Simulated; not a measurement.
## MoCl₄O (charge +1): geometry relaxation

MoCl₄O, charge +1, multiplicity 2, computed with wB97X-V/def2-SVP, UKS, core potentials def2-SVP.

The geometry comes from this level: PBE0-D4/def2-TZVP. Figures and captions count atoms from 1; the log counts them from 0 in places.

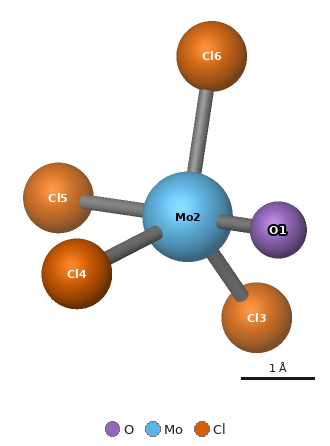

*The starting structure (ball-and-stick view, seen at a tilt; atoms are numbered from 1 in the order of the input). Sticks mark near contacts.*

Bond lengths as drawn: Cl–Mo 2.23 to 2.37 Å and Mo–O 1.67 Å.

## Key numbers

| quantity | value |
| --- | --- |
| outcome | converged |
| total energy | −1983.030074 hartree |
| basis functions | 117 |
| largest force | 0.007 eV/Å |
| ⟨S²⟩ | 0.752 |
| SCF solution under orbital rotations | stable |
| hardware | 8 threads of Arm Neoverse V1, 24 GiB of memory available, shared host |
| wall time | 4.3 min (CPU time 33 min) |
| peak memory | 1.1 GiB |

## Input file
```yaml
basis:
  gaussian:
    orbitals: def2-SVP
crystal:
  periodic: [false, false, false]
  atoms:
    - symbol: O
      position_ang: [-0.647300, -1.552840, 0.739910]
    - symbol: Mo
      position_ang: [-0.060260, -0.144860, 0.068810]
    - symbol: Cl
      position_ang: [2.064980, -0.754570, 0.382320]
    - symbol: Cl
      position_ang: [-1.047850, -0.541190, -1.894310]
    - symbol: Cl
      position_ang: [0.775250, 1.861870, -0.884910]
    - symbol: Cl
      position_ang: [-1.084830, 1.131590, 1.588170]
total_charge: 1
magnetization:
  spin_polarized: true
  initial_magnetization: 1
hamiltonian:
  xc: {name: wB97X-V}
relax: {}
```

Command:
```bash
dft run input.yaml --threads 8 --pin off --max-ram 17400MiB --events-out events.jsonl --progress --plain --runs-dir runs
```

## What the program printed
```
The last accepted step is kept in runs//last_step.txt (removed where the run ends without a failure and the disk answers)
Functional definition: wB97X-V
  name "wB97X-V"
  parameter omega = 0.3/bohr
  parameter cx = 0.167
  parameter cx1 = 0.603
  parameter cx2 = 1.194
  parameter css0 = 0.556
  parameter css1 = -0.257
  parameter cos0 = 1.219
  parameter cos1 = -1.850
  parameter b = 6.0
  parameter c = 0.01
  exchange = spin_sum(e_x_unif_sr(omega)*poly(b97_u_x, 1 - cx, cx1, cx2)) + cx*exact_x_sr(omega) + exact_x_lr(omega)
  correlation = spin_sum(e_c_pw_same_spin*poly(b97_u_same, css0, css1))
      + integral(e_c_pw_opposite_spin*poly(b97_u_opposite, cos0, cos1)) + vv10(b, c)
1186 factors; integrals over basis functions are off by at most 1.8e-4 eV
330 factors; integrals over basis functions are off by at most 4.6e-7 eV
mean field evaluation 1: about -53946.8438 eV, gradient 5.6e1 eV
mean field evaluation 2: about -53826.2883 eV, gradient 1.8e2 eV
mean field evaluation 4: about -53959.6836 eV, gradient 4.6e0 eV
mean field evaluation 8: about -53959.8884 eV, gradient 3.9e-1 eV
mean field evaluation 16: about -53959.9637 eV, gradient 9.1e-3 eV
mean field evaluation 32: about -53959.9638 eV, gradient 1.5e-3 eV
mean field evaluation 64: about -53959.9631 eV, gradient 5.8e-4 eV
mean field -53959.96375733 eV, -1982.9920927048 hartree, gradient 7.6e-9 eV, S^2 0.759700; 6 other end points of the search recorded, 0 dependent functions left out
the calculation of the forces begins
reference -53959.96375403 eV, -1982.9920925833 hartree; 45, 44 occupied and 72, 73 virtual orbitals, 1186 factors
relax step   1: F+E_penalty+E_count = -53959.96375733 eV  Δ(F+E_penalty+E_count) = +0.000e0 eV  max|allowed force component| = 5.751e0 eV/Å  Δτ_max = 0.0000 Å  (392 SCF iters, accepted)
these checks for a lower state are left out or cut short: starts, cluster_reference, orbital_swaps, neighbouring_geometries, increment
1187 factors; integrals over basis functions are off by at most 1.5e-4 eV
330 factors; integrals over basis functions are off by at most 4.4e-7 eV
mean field evaluation 96: about -53960.8133 eV, gradient 2.2e-5 eV
mean field -53960.81332526 eV, -1983.0233137505 hartree, gradient 5.8e-6 eV, S^2 0.753602; 0 other end points of the search recorded, 0 dependent functions left out
[... from here on the field's lines of each further geometry are left out, up to the last ...]
relax step   2: F+E_penalty+E_count = -53960.81332526 eV  Δ(F+E_penalty+E_count) = -8.496e-1 eV  max|allowed force component| = 1.299e0 eV/Å  Δτ_max = 0.1970 Å  (98 SCF iters, accepted)
relax step   3: F+E_penalty+E_count = -53960.95644684 eV  Δ(F+E_penalty+E_count) = -1.431e-1 eV  max|allowed force component| = 5.111e-1 eV/Å  Δτ_max = 0.1946 Å  (82 SCF iters, accepted)
relax step   4: F+E_penalty+E_count = -53960.97325644 eV  Δ(F+E_penalty+E_count) = -1.681e-2 eV  max|allowed force component| = 3.515e-1 eV/Å  Δτ_max = 0.0670 Å  (77 SCF iters, accepted)
relax step   5: F+E_penalty+E_count = -53960.98048598 eV  Δ(F+E_penalty+E_count) = -7.230e-3 eV  max|allowed force component| = 1.005e-1 eV/Å  Δτ_max = 0.0285 Å  (80 SCF iters, accepted)
relax step   6: F+E_penalty+E_count = -53960.98853924 eV  Δ(F+E_penalty+E_count) = -8.053e-3 eV  max|allowed force component| = 7.402e-2 eV/Å  Δτ_max = 0.0620 Å  (88 SCF iters, accepted)
relax step   7: F+E_penalty+E_count = -53960.99549252 eV  Δ(F+E_penalty+E_count) = -6.953e-3 eV  max|allowed force component| = 9.220e-2 eV/Å  Δτ_max = 0.1051 Å  (90 SCF iters, accepted)
relax step   8: F+E_penalty+E_count = -53960.99697015 eV  Δ(F+E_penalty+E_count) = -1.478e-3 eV  max|allowed force component| = 2.834e-2 eV/Å  Δτ_max = 0.0703 Å  (150 SCF iters, accepted)
relax step   9: F+E_penalty+E_count = -53960.99646352 eV  Δ(F+E_penalty+E_count) = +5.066e-4 eV  max|allowed force component| = 4.044e-2 eV/Å  Δτ_max = 0.0441 Å  (84 SCF iters, rejected (line search))
relax step  10: F+E_penalty+E_count = -53960.99727345 eV  Δ(F+E_penalty+E_count) = -3.033e-4 eV  max|allowed force component| = 3.033e-2 eV/Å  Δτ_max = 0.0210 Å  (83 SCF iters, accepted)
relax step  11: F+E_penalty+E_count = -53960.99727987 eV  Δ(F+E_penalty+E_count) = -6.427e-6 eV  max|allowed force component| = 2.420e-2 eV/Å  Δτ_max = 0.0038 Å  (141 SCF iters, accepted)
the calculation of the forces begins
reference -53960.99727991 eV, -1983.0300739589 hartree; 45, 44 occupied and 72, 73 virtual orbitals, 1187 factors
relax step  12: F+E_penalty+E_count = -53960.99728305 eV  Δ(F+E_penalty+E_count) = -3.178e-6 eV  max|allowed force component| = 5.357e-3 eV/Å  Δτ_max = 0.0116 Å  (86 SCF iters, accepted)
1187 factors; integrals over basis functions are off by at most 2.0e-4 eV
330 factors; integrals over basis functions are off by at most 4.4e-7 eV
mean field evaluation 224: about -53960.9617 eV, gradient 3.6e-1 eV
mean field evaluation 256: about -53960.9330 eV, gradient 2.6e0 eV
```

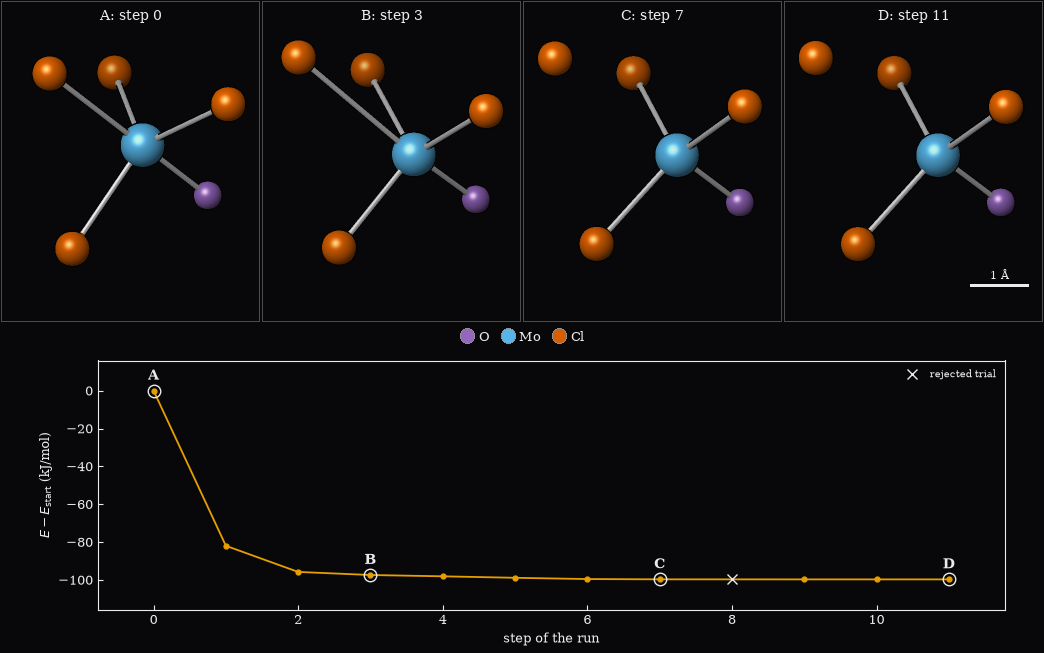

*Frames of the relaxation (ball-and-stick view, seen at a tilt) above the curves, on which the letters mark them (the first geometry is step 0 here and step 1 in the log).*

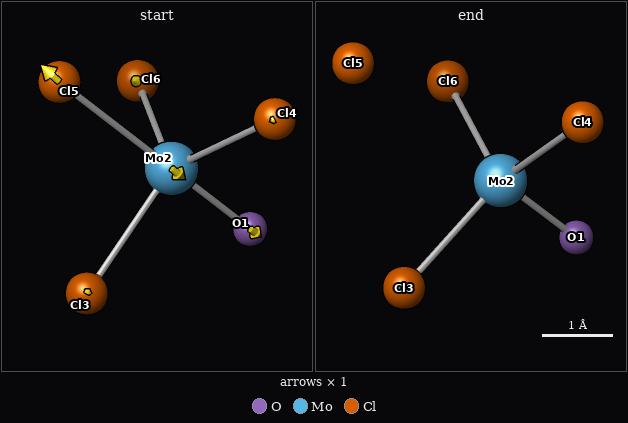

*Before (left) and after (right) the relaxation, at one scale (ball-and-stick view, seen at a tilt). The yellow arrows give the displacements, at true length.*

After 11 geometry steps the energy has fallen by 99.7 kJ/mol. The largest force component goes from 5.8 to 0.0054 eV/Å. The line search rejected the trial step at point 8 (counted from 0) and went back. Cl5 moves most after the best rigid fit: 0.42 Å. By element the largest moves are Cl 0.42 Å, Mo 0.32 Å, O 0.27 Å. Among the contacts that change: Mo2–Cl5 2.374 → 3.097 Å, Mo2–Cl3 2.233 → 2.182 Å, O1–Mo2 1.667 → 1.616 Å, Mo2–Cl6 2.233 → 2.192 Å. Among the angles that change: O1–Mo2–Cl3 92.8° → 102.9°, Cl3–Mo2–Cl4 119.7° → 114.3°, Cl3–Mo2–Cl6 119.8° → 115.8°. (Atoms are counted from 1 in the order of the input.)

```
mean field -53960.99728305 eV, -1983.0300740746 hartree, gradient 3.4e-6 eV, S^2 0.751994; 5 other end points of the search recorded, 0 dependent functions left out
the calculation of the forces begins
reference -53960.99727991 eV, -1983.0300739589 hartree; 45, 44 occupied and 72, 73 virtual orbitals, 1187 factors
Total energy: -53960.99727991 eV, -1983.0300739589 hartree
Atom 0 at    -0.747132    -1.770241     0.854552 Å, force     0.001925    -0.000462    -0.000384 eV/Å
Atom 1 at    -0.160814    -0.423105     0.180803 Å, force    -0.005131    -0.001814    -0.004968 eV/Å
Atom 2 at     1.997624    -0.714899     0.311081 Å, force    -0.000978    -0.000725     0.000950 eV/Å
Atom 3 at    -0.956427    -0.510781    -1.849355 Å, force     0.001391    -0.001303     0.005357 eV/Å
Atom 4 at     0.856705     2.269946    -0.960203 Å, force    -0.001418     0.002274     0.003552 eV/Å
Atom 5 at    -0.989965     1.149080     1.463111 Å, force     0.004212     0.002030    -0.004507 eV/Å
Dipole moment:     0.051506     0.077383    -0.062320 e Å
```

## Trajectory as extended XYZ (Å, eV, eV/Å), 12 frames, from step=1 to step=12
```
6
Properties=species:S:1:pos:R:3:forces:R:3 step=1 energy=-53959.96376
O    -0.6473   -1.5528    0.7399    0.7252   1.7415  -0.8289
Mo   -0.0603   -0.1449    0.0688   -2.1416  -5.7507   2.3504
Cl    2.0650   -0.7546    0.3823   -0.2860   0.4894  -0.3405
Cl   -1.0478   -0.5412   -1.8943    0.4387   0.4173   0.2243
Cl    0.7752    1.8619   -0.8849    0.8085   2.5568  -0.8199
Cl   -1.0848    1.1316    1.5882    0.4552   0.5455  -0.5854
6
Properties=species:S:1:pos:R:3:forces:R:3 step=2 energy=-53960.81333
O    -0.7045   -1.6831    0.8065    0.2177   0.7999  -0.2040
Mo   -0.1146   -0.3221    0.1235   -0.3158  -1.2989   0.3464
Cl    2.0583   -0.7259    0.3154   -0.6147   0.0397  -0.1010
Cl   -0.9882   -0.5258   -1.9030    0.2861   0.0126   0.5280
Cl    0.7412    2.0012   -0.8089    0.1369   0.8409  -0.1309
Cl   -0.9922    1.2557    1.4664    0.2899  -0.3942  -0.4386
6
Properties=species:S:1:pos:R:3:forces:R:3 step=3 energy=-53960.95645
O    -0.7672   -1.6427    0.9040    0.2127   0.0006  -0.3257
Mo   -0.1032   -0.3974    0.1034   -0.3515  -0.0505   0.5111
Cl    2.0327   -0.7843    0.2607    0.0734  -0.0829  -0.0244
Cl   -0.9294   -0.5757   -1.9015   -0.0143  -0.0971  -0.0823
Cl    0.7026    2.1828   -0.7504    0.0436   0.1030  -0.0475
Cl   -0.9356    1.2174    1.3837    0.0362   0.1270  -0.0311
6
Properties=species:S:1:pos:R:3:forces:R:3 step=4 energy=-53960.97326
O    -0.7461   -1.6900    0.8614    0.0498   0.2567  -0.0301
Mo   -0.1191   -0.3855    0.1296   -0.1748  -0.3515   0.1743
Cl    2.0126   -0.7986    0.2647    0.1187   0.0347  -0.0255
Cl   -0.9267   -0.5942   -1.8796   -0.0024   0.0422  -0.1205
Cl    0.7100    2.2146   -0.7612    0.0625   0.0589  -0.0771
Cl   -0.9307    1.2538    1.3851   -0.0538  -0.0410   0.0789
6
Properties=species:S:1:pos:R:3:forces:R:3 step=5 energy=-53960.98049
O    -0.7580   -1.7034    0.8777    0.0332   0.0888  -0.0437
Mo   -0.1318   -0.4053    0.1403    0.0341  -0.0674  -0.0465
Cl    2.0164   -0.7772    0.2629   -0.0966  -0.0017   0.0029
Cl   -0.9242   -0.5776   -1.8877    0.0278  -0.0053   0.1005
Cl    0.7273    2.2238   -0.7819    0.0555   0.0537  -0.0763
Cl   -0.9296    1.2398    1.3886   -0.0538  -0.0680   0.0631
6
Properties=species:S:1:pos:R:3:forces:R:3 step=6 energy=-53960.98854
O    -0.7593   -1.7149    0.8765    0.0280   0.0144  -0.0413
Mo   -0.1407   -0.4078    0.1518    0.0086  -0.0011  -0.0016
Cl    2.0099   -0.7649    0.2665   -0.0639   0.0018   0.0209
Cl   -0.9228   -0.5662   -1.8807   -0.0005   0.0039   0.0740
Cl    0.7619    2.2412   -0.8303    0.0303   0.0324  -0.0430
Cl   -0.9489    1.2125    1.4162   -0.0025  -0.0513  -0.0091
6
Properties=species:S:1:pos:R:3:forces:R:3 step=7 energy=-53960.99549
O    -0.7563   -1.7469    0.8669   -0.0063  -0.0475   0.0014
Mo   -0.1570   -0.4160    0.1738    0.0757  -0.0260  -0.0922
Cl    1.9993   -0.7387    0.2862   -0.0408   0.0136   0.0269
Cl   -0.9326   -0.5381   -1.8639   -0.0157   0.0156   0.0519
Cl    0.8199    2.2695   -0.9132    0.0111   0.0032  -0.0149
Cl   -0.9733    1.1701    1.4503   -0.0240   0.0411   0.0269
6
Properties=species:S:1:pos:R:3:forces:R:3 step=8 energy=-53960.99697
O    -0.7455   -1.7725    0.8523   -0.0001  -0.0144   0.0025
Mo   -0.1618   -0.4226    0.1822    0.0255  -0.0072  -0.0283
Cl    1.9988   -0.7068    0.3151   -0.0209  -0.0094   0.0000
Cl   -0.9605   -0.5025   -1.8476    0.0026  -0.0121   0.0089
Cl    0.8627    2.2609   -0.9683   -0.0011   0.0172   0.0044
Cl   -0.9938    1.1436    1.4663   -0.0059   0.0259   0.0124
6
Properties=species:S:1:pos:R:3:forces:R:3 step=9 energy=-53960.99646 accepted=F
O    -0.7523   -1.7720    0.8615    0.0020  -0.0053  -0.0024
Mo   -0.1612   -0.4314    0.1795    0.0096   0.0092   0.0029
Cl    1.9964   -0.7266    0.3097   -0.0070   0.0146  -0.0079
Cl   -0.9561   -0.5239   -1.8496    0.0070   0.0145  -0.0033
Cl    0.8542    2.3012   -0.9528   -0.0039  -0.0404   0.0014
Cl   -0.9810    1.1527    1.4517   -0.0077   0.0075   0.0092
6
Properties=species:S:1:pos:R:3:forces:R:3 step=10 energy=-53960.99727
O    -0.7471   -1.7694    0.8560   -0.0027   0.0024   0.0005
Mo   -0.1603   -0.4239    0.1794   -0.0260   0.0303   0.0165
Cl    1.9969   -0.7177    0.3086    0.0168  -0.0028   0.0015
Cl   -0.9550   -0.5145   -1.8506   -0.0007  -0.0018   0.0014
Cl    0.8527    2.2712   -0.9530   -0.0004   0.0006   0.0004
Cl   -0.9873    1.1542    1.4596    0.0130  -0.0287  -0.0204
6
Properties=species:S:1:pos:R:3:forces:R:3 step=11 energy=-53960.99728
O    -0.7486   -1.7676    0.8569    0.0019  -0.0010  -0.0010
Mo   -0.1601   -0.4236    0.1787    0.0242  -0.0221  -0.0027
Cl    1.9983   -0.7193    0.3087   -0.0113   0.0029  -0.0011
Cl   -0.9556   -0.5164   -1.8503   -0.0036   0.0023  -0.0107
Cl    0.8514    2.2739   -0.9507    0.0010  -0.0030  -0.0018
Cl   -0.9855    1.1529    1.4566   -0.0121   0.0209   0.0173
6
Properties=species:S:1:pos:R:3:forces:R:3 step=12 energy=-53960.99728
O    -0.7471   -1.7702    0.8546    0.0019  -0.0005  -0.0004
Mo   -0.1608   -0.4231    0.1808   -0.0051  -0.0018  -0.0050
Cl    1.9976   -0.7149    0.3111   -0.0010  -0.0007   0.0009
Cl   -0.9564   -0.5108   -1.8494    0.0014  -0.0013   0.0054
Cl    0.8567    2.2699   -0.9602   -0.0014   0.0023   0.0036
Cl   -0.9900    1.1491    1.4631    0.0042   0.0020  -0.0045
```

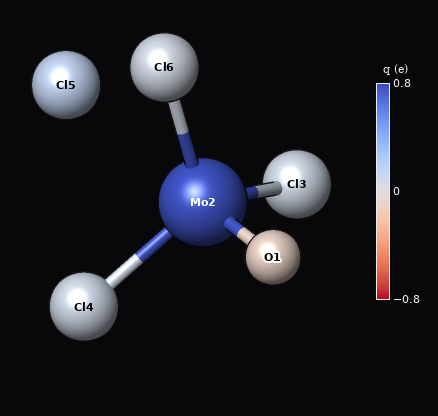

*Mulliken charges, as the colour of each atom (ball-and-stick view, seen at a tilt; atoms are numbered from 1 in the order of the input; Mulliken charges depend strongly on the basis).*

By element: O −0.09, Mo +0.76 and Cl +0.05 to +0.14 e.
